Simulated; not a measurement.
Geometry relaxation of InSi2H6

System: InSi2H6, multiplicity 2.
Method: PBE0/def2-SVP, UKS, core potentials def2-SVP.

Figures and captions count atoms from 1; the log counts them from 0 in places.

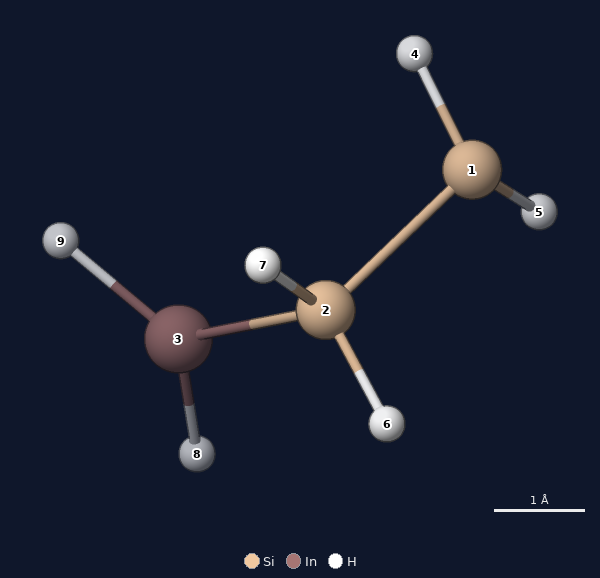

**Figure 1.** The structure as given in the input (ball-and-stick view, seen at a tilt; atoms are numbered from 1 in the order of the input). Sticks mark near contacts. Bond lengths as drawn: H–In 1.73 Å, H–Si 1.49 Å, In–Si 2.57 Å and Si–Si 2.34 Å.

## The input
```yaml
crystal:
  periodic: [false, false, false]
  atoms:
    - {symbol: Si, position_ang: [-1.450900, 0.732300, -0.821600]}
    - {symbol: Si, position_ang: [0.023100, -0.982700, -0.222400]}
    - {symbol: In, position_ang: [1.884800, -0.062700, 1.293100]}
    - {symbol: H, position_ang: [-0.707700, 1.812100, -1.527500]}
    - {symbol: H, position_ang: [-2.065700, 1.320500, 0.400500]}
    - {symbol: H, position_ang: [-0.761300, -2.056900, 0.451800]}
    - {symbol: H, position_ang: [0.588700, -1.557900, -1.477300]}
    - {symbol: H, position_ang: [1.761400, -0.160900, 3.013900]}
    - {symbol: H, position_ang: [3.268800, 0.707500, 0.601100]}
basis:
  gaussian: {orbitals: def2-SVP}
magnetization: {spin_polarized: true, initial_magnetization: 1}
hamiltonian: {xc: {name: PBE0}}
relax: {}
```

Machine: 1 thread of Arm Neoverse V1, 24 GiB of memory available, shared host.

Run as:
```bash
dft run run.yaml --threads 1 --pin off --max-ram 3480MiB --events-out events.jsonl --progress --plain --runs-dir runs
```

## Output
```
The last accepted step is kept in runs//last_step.txt (removed where the run ends without a failure and the disk answers)
Functional definition: PBE0
  name "PBE0"
  parameter a = 0.25
  parameter kappa = 0.804
  parameter beta = 0.06672455060314922
  exchange = (1 - a)*pbe_x(kappa = kappa, mu = beta*pi^2/3) + a*exact_x
  correlation = pbe_c(beta = beta)
1041 factors; integrals over basis functions are off by at most 3.4e-4 eV
mean field evaluation 1: about -21012.2091 eV, gradient 9.9e0 eV
mean field evaluation 2: about -21012.7559 eV, gradient 6.1e0 eV
mean field evaluation 4: about -21012.9881 eV, gradient 3.0e-1 eV
mean field evaluation 8: about -21012.9884 eV, gradient 1.5e-2 eV
mean field evaluation 16: about -21012.9885 eV, gradient 3.8e-5 eV
mean field -21012.98845035 eV, -772.2130824353 hartree, gradient 3.8e-5 eV, S^2 0.755907; 0 other end points of the search recorded, 0 dependent functions left out
the calculation of the forces begins
reference -21012.98848909 eV, -772.2130838590 hartree; 28, 27 occupied and 64, 65 virtual orbitals, 1041 factors
relax step   1: F+E_penalty+E_count = -21012.98845035 eV  Δ(F+E_penalty+E_count) = +0.000e0 eV  max|allowed force component| = 2.977e-1 eV/Å  Δτ_max = 0.0000 Å  (26 SCF iters, accepted)
these checks for a lower state are left out or cut short: starts, cluster_reference, orbital_swaps, neighbouring_geometries, increment
1041 factors; integrals over basis functions are off by at most 3.3e-4 eV
mean field -21013.00627588 eV, -772.2137375115 hartree, gradient 2.0e-5 eV, S^2 0.757136; 0 other end points of the search recorded, 0 dependent functions left out
the calculation of the forces begins
reference -21013.00631444 eV, -772.2137389283 hartree; 28, 27 occupied and 64, 65 virtual orbitals, 1041 factors
relax step   2: F+E_penalty+E_count = -21013.00627588 eV  Δ(F+E_penalty+E_count) = -1.783e-2 eV  max|allowed force component| = 1.256e-1 eV/Å  Δτ_max = 0.0965 Å  (28 SCF iters, accepted)
these checks for a lower state are left out or cut short: starts, cluster_reference, orbital_swaps, neighbouring_geometries, increment
1041 factors; integrals over basis functions are off by at most 3.3e-4 eV
mean field -21013.01440490 eV, -772.2140362474 hartree, gradient 2.3e-5 eV, S^2 0.756915; 0 other end points of the search recorded, 0 dependent functions left out
the calculation of the forces begins
reference -21013.01444348 eV, -772.2140376653 hartree; 28, 27 occupied and 64, 65 virtual orbitals, 1041 factors
relax step   3: F+E_penalty+E_count = -21013.01440490 eV  Δ(F+E_penalty+E_count) = -8.129e-3 eV  max|allowed force component| = 4.674e-2 eV/Å  Δτ_max = 0.0272 Å  (26 SCF iters, accepted)
these checks for a lower state are left out or cut short: starts, cluster_reference, orbital_swaps, neighbouring_geometries, increment
1041 factors; integrals over basis functions are off by at most 3.3e-4 eV
mean field evaluation 32: about -21013.0156 eV, gradient 1.1e-5 eV
mean field -21013.01563412 eV, -772.2140814205 hartree, gradient 1.7e-5 eV, S^2 0.756923; 0 other end points of the search recorded, 0 dependent functions left out
the calculation of the forces begins
reference -21013.01567267 eV, -772.2140828369 hartree; 28, 27 occupied and 64, 65 virtual orbitals, 1041 factors
relax step   4: F+E_penalty+E_count = -21013.01563412 eV  Δ(F+E_penalty+E_count) = -1.229e-3 eV  max|allowed force component| = 3.383e-2 eV/Å  Δτ_max = 0.0173 Å  (26 SCF iters, accepted)
these checks for a lower state are left out or cut short: starts, cluster_reference, orbital_swaps, neighbouring_geometries, increment
1041 factors; integrals over basis functions are off by at most 3.3e-4 eV
mean field -21013.01629247 eV, -772.2141056144 hartree, gradient 1.9e-5 eV, S^2 0.757037; 0 other end points of the search recorded, 0 dependent functions left out
the calculation of the forces begins
reference -21013.01633098 eV, -772.2141070294 hartree; 28, 27 occupied and 64, 65 virtual orbitals, 1041 factors
relax step   5: F+E_penalty+E_count = -21013.01629247 eV  Δ(F+E_penalty+E_count) = -6.584e-4 eV  max|allowed force component| = 3.915e-2 eV/Å  Δτ_max = 0.0247 Å  (26 SCF iters, accepted)
these checks for a lower state are left out or cut short: starts, cluster_reference, orbital_swaps, neighbouring_geometries, increment
1041 factors; integrals over basis functions are off by at most 3.3e-4 eV
mean field -21013.01651307 eV, -772.2141137210 hartree, gradient 2.3e-5 eV, S^2 0.757055; 0 other end points of the search recorded, 0 dependent functions left out
the calculation of the forces begins
reference -21013.01655157 eV, -772.2141151361 hartree; 28, 27 occupied and 64, 65 virtual orbitals, 1041 factors
relax step   6: F+E_penalty+E_count = -21013.01651307 eV  Δ(F+E_penalty+E_count) = -2.206e-4 eV  max|allowed force component| = 5.008e-2 eV/Å  Δτ_max = 0.0215 Å  (24 SCF iters, accepted)
these checks for a lower state are left out or cut short: starts, cluster_reference, orbital_swaps, neighbouring_geometries, increment
1041 factors; integrals over basis functions are off by at most 3.3e-4 eV
mean field -21013.01762349 eV, -772.2141545283 hartree, gradient 2.0e-5 eV, S^2 0.757282; 0 other end points of the search recorded, 0 dependent functions left out
the calculation of the forces begins
reference -21013.01766200 eV, -772.2141559435 hartree; 28, 27 occupied and 64, 65 virtual orbitals, 1041 factors
relax step   7: F+E_penalty+E_count = -21013.01762349 eV  Δ(F+E_penalty+E_count) = -1.110e-3 eV  max|allowed force component| = 7.980e-3 eV/Å  Δτ_max = 0.0616 Å  (25 SCF iters, accepted)
these checks for a lower state are left out or cut short: starts, cluster_reference, orbital_swaps, neighbouring_geometries, increment
1041 factors; integrals over basis functions are off by at most 3.3e-4 eV
mean field -21013.01807343 eV, -772.2141710633 hartree, gradient 2.0e-5 eV, S^2 0.757528; 0 other end points of the search recorded, 0 dependent functions left out
the calculation of the forces begins
reference -21013.01811191 eV, -772.2141724776 hartree; 28, 27 occupied and 64, 65 virtual orbitals, 1041 factors
relax step   8: F+E_penalty+E_count = -21013.01807343 eV  Δ(F+E_penalty+E_count) = -4.499e-4 eV  max|allowed force component| = 1.913e-2 eV/Å  Δτ_max = 0.0829 Å  (26 SCF iters, accepted)
these checks for a lower state are left out or cut short: starts, cluster_reference, orbital_swaps, neighbouring_geometries, increment
1041 factors; integrals over basis functions are off by at most 3.3e-4 eV
mean field -21013.01808263 eV, -772.2141714014 hartree, gradient 1.1e-5 eV, S^2 0.757528; 0 other end points of the search recorded, 0 dependent functions left out
the calculation of the forces begins
reference -21013.01812112 eV, -772.2141728160 hartree; 28, 27 occupied and 64, 65 virtual orbitals, 1041 factors
relax step   9: F+E_penalty+E_count = -21013.01808263 eV  Δ(F+E_penalty+E_count) = -9.202e-6 eV  max|allowed force component| = 1.021e-2 eV/Å  Δτ_max = 0.0077 Å  (23 SCF iters, accepted)
these checks for a lower state are left out or cut short: starts, cluster_reference, orbital_swaps, neighbouring_geometries, increment
1041 factors; integrals over basis functions are off by at most 3.3e-4 eV
mean field evaluation 64: about -21013.0181 eV, gradient 1.1e-4 eV
mean field -21013.01812144 eV, -772.2141728275 hartree, gradient 1.3e-5 eV, S^2 0.757526; 0 other end points of the search recorded, 0 dependent functions left out
the calculation of the forces begins
reference -21013.01815993 eV, -772.2141742422 hartree; 28, 27 occupied and 64, 65 virtual orbitals, 1041 factors
relax step  10: F+E_penalty+E_count = -21013.01812144 eV  Δ(F+E_penalty+E_count) = -3.881e-5 eV  max|allowed force component| = 1.296e-3 eV/Å  Δτ_max = 0.0070 Å  (23 SCF iters, accepted)
```

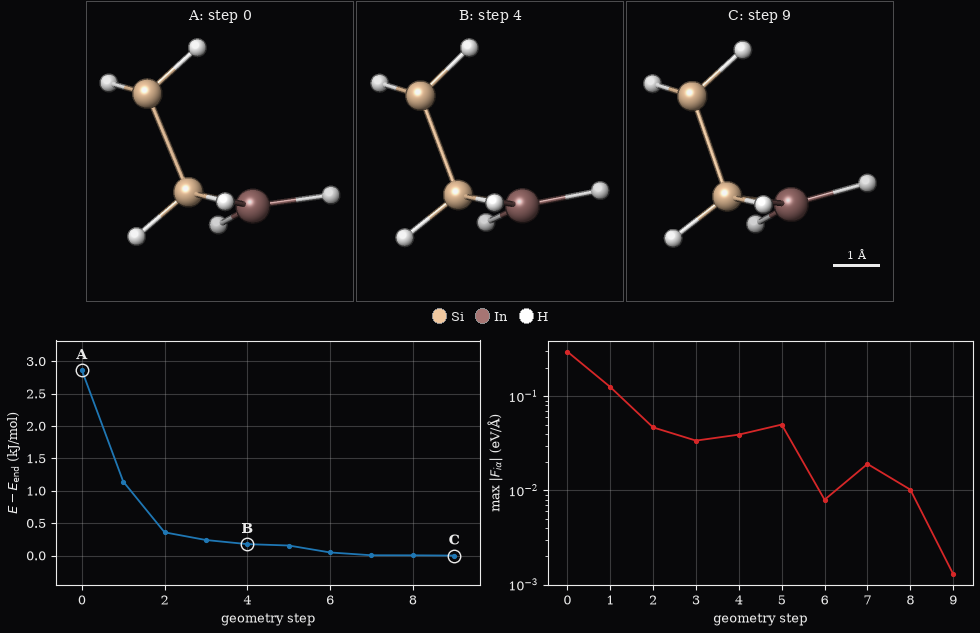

**Figure 2.** Frames of the relaxation (ball-and-stick view, seen at an oblique angle) above the curves, on which the letters mark them (the first geometry is step 0 here and step 1 in the log).

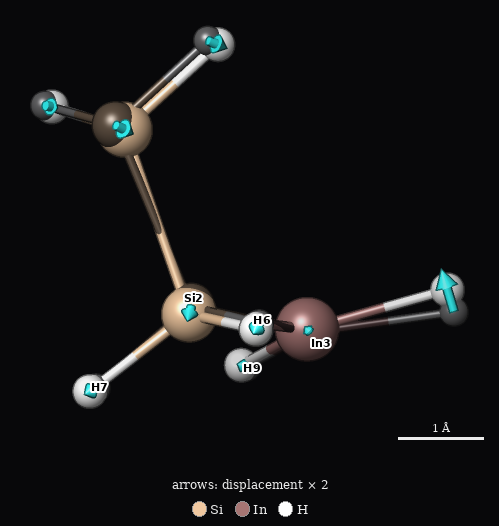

**Figure 3.** Start (faint) and end (solid) with the displacements as teal arrows, magnified 2 times (ball-and-stick view, seen at an oblique angle). The two geometries are laid on each other by the best rigid fit. Over 9 geometry steps the energy falls by 2.86 kJ/mol. Largest force component: 0.3 eV/Å at the start, 0.0013 eV/Å at the end. H8 moves most after the best rigid fit: 0.27 Å. Largest moves by element: H 0.27 Å, Si 0.16 Å, In 0.05 Å. Among the contacts that change: Si2–In3 2.571 → 2.584 Å, Si1–Si2 2.339 → 2.327 Å, Si1–H4 1.489 → 1.499 Å, In3–H8 1.728 → 1.734 Å. Among the angles that change: Si1–Si2–In3 110.2° → 102.2°, Si2–Si1–H4 109.8° → 113.1°, In3–Si2–H7 111.1° → 114.0°. (Atoms are counted from 1 in the order of the input.)

```
1041 factors; integrals over basis functions are off by at most 3.3e-4 eV
mean field -21013.01812144 eV, -772.2141728275 hartree, gradient 1.3e-5 eV, S^2 0.757526; 1 other end points of the search recorded, 0 dependent functions left out
the calculation of the forces begins
reference -21013.01815993 eV, -772.2141742422 hartree; 28, 27 occupied and 64, 65 virtual orbitals, 1041 factors
Total energy: -21013.01815993 eV, -772.2141742422 hartree
Atom 0 at    -1.335407     0.737932    -0.712877 Å, force    -0.000469    -0.000022    -0.000587 eV/Å
Atom 1 at     0.038833    -1.085276    -0.263802 Å, force    -0.000446    -0.000086    -0.000600 eV/Å
Atom 2 at     1.846152    -0.041856     1.260506 Å, force     0.001296     0.000230     0.001088 eV/Å
Atom 3 at    -0.630395     1.841136    -1.443885 Å, force    -0.000218     0.000408     0.000073 eV/Å
Atom 4 at    -1.973570     1.312810     0.516257 Å, force    -0.000186    -0.000057     0.000259 eV/Å
Atom 5 at    -0.778269    -2.147626     0.401911 Å, force    -0.000497    -0.000486     0.000145 eV/Å
Atom 6 at     0.568044    -1.614562    -1.559669 Å, force     0.000247    -0.000177    -0.000594 eV/Å
Atom 7 at     1.573784     0.036077     2.971004 Å, force     0.000238     0.000637     0.000008 eV/Å
Atom 8 at     3.232027     0.712665     0.542156 Å, force     0.000035    -0.000448     0.000208 eV/Å
Dipole moment:     0.063552    -0.074742     0.023018 e Å
```

## Trajectory as extended XYZ (Å, eV, eV/Å), 10 frames, from step=1 to step=10
```
9
Properties=species:S:1:pos:R:3:forces:R:3 step=1 energy=-21012.98845
Si   -1.4509    0.7323   -0.8216    0.2977  -0.2490   0.1550
Si    0.0231   -0.9827   -0.2224   -0.2056   0.0042  -0.1465
In    1.8848   -0.0627    1.2931    0.0727   0.0490   0.0503
H    -0.7077    1.8121   -1.5275    0.0130   0.1881  -0.1656
H    -2.0657    1.3205    0.4005   -0.1880   0.1153   0.1176
H    -0.7613   -2.0569    0.4518   -0.0617  -0.0967   0.0705
H     0.5887   -1.5579   -1.4773    0.0638  -0.0510  -0.1063
H     1.7614   -0.1609    3.0139   -0.0467  -0.0051   0.0902
H     3.2688    0.7075    0.6011    0.0547   0.0451  -0.0652
9
Properties=species:S:1:pos:R:3:forces:R:3 step=2 energy=-21013.00628
Si   -1.3778    0.7535   -0.7623   -0.0277  -0.0312  -0.0277
Si    0.0238   -1.0421   -0.2383    0.1071   0.1256   0.0926
In    1.8802   -0.0424    1.2910    0.0026  -0.1198  -0.0279
H    -0.7085    1.8593   -1.5256    0.0350  -0.0649   0.0195
H    -2.0775    1.3649    0.4169    0.0477  -0.0653   0.0061
H    -0.7606   -2.1181    0.4451   -0.0538   0.0399   0.0001
H     0.5989   -1.6166   -1.4958   -0.0404   0.0506  -0.0400
H     1.7085   -0.1430    3.0197   -0.0025   0.0567  -0.0602
H     3.2543    0.7358    0.5609   -0.0681   0.0086   0.0374
9
Properties=species:S:1:pos:R:3:forces:R:3 step=3 energy=-21013.01441
Si   -1.3812    0.7433   -0.7674    0.0149   0.0123   0.0160
Si    0.0287   -1.0325   -0.2351    0.0467  -0.0081   0.0242
In    1.8894   -0.0680    1.2913   -0.0233   0.0221  -0.0023
H    -0.6941    1.8411   -1.5246   -0.0031  -0.0202   0.0094
H    -2.0664    1.3433    0.4251    0.0147  -0.0185  -0.0116
H    -0.7733   -2.0986    0.4445   -0.0204   0.0069  -0.0115
H     0.5871   -1.5948   -1.5061   -0.0237   0.0104  -0.0125
H     1.7073   -0.1237    3.0176    0.0041   0.0066  -0.0237
H     3.2438    0.7413    0.5665   -0.0099  -0.0116   0.0120
9
Properties=species:S:1:pos:R:3:forces:R:3 step=4 energy=-21013.01563
Si   -1.3714    0.7394   -0.7611   -0.0001   0.0263   0.0105
Si    0.0326   -1.0390   -0.2352    0.0128  -0.0338  -0.0057
In    1.8826   -0.0609    1.2888   -0.0008  -0.0002  -0.0007
H    -0.6819    1.8356   -1.5176   -0.0051  -0.0062   0.0078
H    -2.0537    1.3358    0.4341    0.0080  -0.0041  -0.0078
H    -0.7824   -2.1002    0.4374    0.0012   0.0041  -0.0030
H     0.5766   -1.5949   -1.5154   -0.0044   0.0048   0.0042
H     1.7005   -0.1103    3.0134   -0.0074   0.0091  -0.0048
H     3.2383    0.7458    0.5672   -0.0042   0.0001  -0.0005
9
Properties=species:S:1:pos:R:3:forces:R:3 step=5 energy=-21013.01629
Si   -1.3591    0.7386   -0.7512   -0.0127   0.0257  -0.0005
Si    0.0358   -1.0494   -0.2376   -0.0058  -0.0392  -0.0173
In    1.8759   -0.0576    1.2845    0.0066  -0.0031   0.0025
H    -0.6692    1.8345   -1.5069   -0.0006  -0.0008   0.0069
H    -2.0392    1.3331    0.4456    0.0073  -0.0005  -0.0006
H    -0.7871   -2.1066    0.4316    0.0106   0.0034  -0.0017
H     0.5713   -1.5997   -1.5238    0.0012   0.0027   0.0113
H     1.6842   -0.0929    3.0075   -0.0083   0.0086   0.0032
H     3.2287    0.7513    0.5619    0.0016   0.0031  -0.0038
9
Properties=species:S:1:pos:R:3:forces:R:3 step=6 energy=-21013.01651
Si   -1.3588    0.7389   -0.7477   -0.0089   0.0251   0.0004
Si    0.0341   -1.0534   -0.2424   -0.0075  -0.0392  -0.0183
In    1.8698   -0.0582    1.2792    0.0501   0.0287   0.0348
H    -0.6659    1.8359   -1.4992   -0.0016  -0.0034   0.0056
H    -2.0319    1.3311    0.4542    0.0057  -0.0024  -0.0012
H    -0.7850   -2.1129    0.4272    0.0045   0.0032  -0.0002
H     0.5713   -1.6022   -1.5281    0.0002   0.0039   0.0049
H     1.6740   -0.0740    3.0053   -0.0103   0.0028  -0.0312
H     3.2336    0.7462    0.5631   -0.0323  -0.0186   0.0052
9
Properties=species:S:1:pos:R:3:forces:R:3 step=7 energy=-21013.01762
Si   -1.3478    0.7399   -0.7329   -0.0009  -0.0047  -0.0016
Si    0.0366   -1.0675   -0.2507   -0.0031  -0.0080  -0.0047
In    1.8614   -0.0515    1.2727    0.0044   0.0060   0.0039
H    -0.6501    1.8387   -1.4770    0.0017   0.0021   0.0032
H    -2.0074    1.3249    0.4797    0.0030   0.0017   0.0032
H    -0.7818   -2.1277    0.4174   -0.0011   0.0003   0.0007
H     0.5706   -1.6088   -1.5400    0.0004   0.0017  -0.0027
H     1.6312   -0.0318    2.9915   -0.0026   0.0035  -0.0027
H     3.2283    0.7350    0.5510   -0.0018  -0.0028   0.0006
9
Properties=species:S:1:pos:R:3:forces:R:3 step=8 energy=-21013.01807
Si   -1.3338    0.7388   -0.7135    0.0047  -0.0133   0.0009
Si    0.0389   -1.0871   -0.2633   -0.0077   0.0165   0.0043
In    1.8459   -0.0424    1.2614   -0.0042   0.0007   0.0137
H    -0.6280    1.8407   -1.4452    0.0022   0.0031  -0.0016
H    -1.9728    1.3155    0.5143    0.0007  -0.0012   0.0017
H    -0.7804   -2.1475    0.4023   -0.0012  -0.0032   0.0009
H     0.5674   -1.6170   -1.5590    0.0019  -0.0007  -0.0028
H     1.5783    0.0297    2.9745    0.0029  -0.0005  -0.0191
H     3.2255    0.7208    0.5400    0.0007  -0.0013   0.0021
9
Properties=species:S:1:pos:R:3:forces:R:3 step=9 energy=-21013.01808
Si   -1.3341    0.7384   -0.7128    0.0019  -0.0081   0.0033
Si    0.0380   -1.0872   -0.2629    0.0019   0.0102  -0.0066
In    1.8470   -0.0423    1.2587   -0.0091   0.0004   0.0067
H    -0.6281    1.8408   -1.4437    0.0015   0.0015  -0.0009
H    -1.9719    1.3138    0.5162   -0.0006   0.0005   0.0001
H    -0.7808   -2.1486    0.4021    0.0013  -0.0004   0.0021
H     0.5671   -1.6162   -1.5588   -0.0015  -0.0021  -0.0020
H     1.5741    0.0334    2.9693    0.0012  -0.0005   0.0027
H     3.2300    0.7193    0.5434    0.0032  -0.0015  -0.0053
9
Properties=species:S:1:pos:R:3:forces:R:3 step=10 energy=-21013.01812
Si   -1.3354    0.7379   -0.7129   -0.0005   0.0000  -0.0006
Si    0.0388   -1.0853   -0.2638   -0.0004  -0.0001  -0.0006
In    1.8462   -0.0419    1.2605    0.0013   0.0002   0.0011
H    -0.6304    1.8411   -1.4439   -0.0002   0.0004   0.0001
H    -1.9736    1.3128    0.5163   -0.0002  -0.0001   0.0003
H    -0.7783   -2.1476    0.4019   -0.0005  -0.0005   0.0001
H     0.5680   -1.6146   -1.5597    0.0002  -0.0002  -0.0006
H     1.5738    0.0361    2.9710    0.0002   0.0006   0.0000
H     3.2320    0.7127    0.5422    0.0000  -0.0004   0.0002
```

## Results in brief

- outcome: converged
- total energy: −772.214174 hartree
- basis functions: 92
- largest force: 0.002 eV/Å
- ⟨S²⟩: 0.758
- SCF solution under orbital rotations: stable
- dipole moment: 0.48 D
- wall time: 83 s
- peak memory: 0.29 GiB
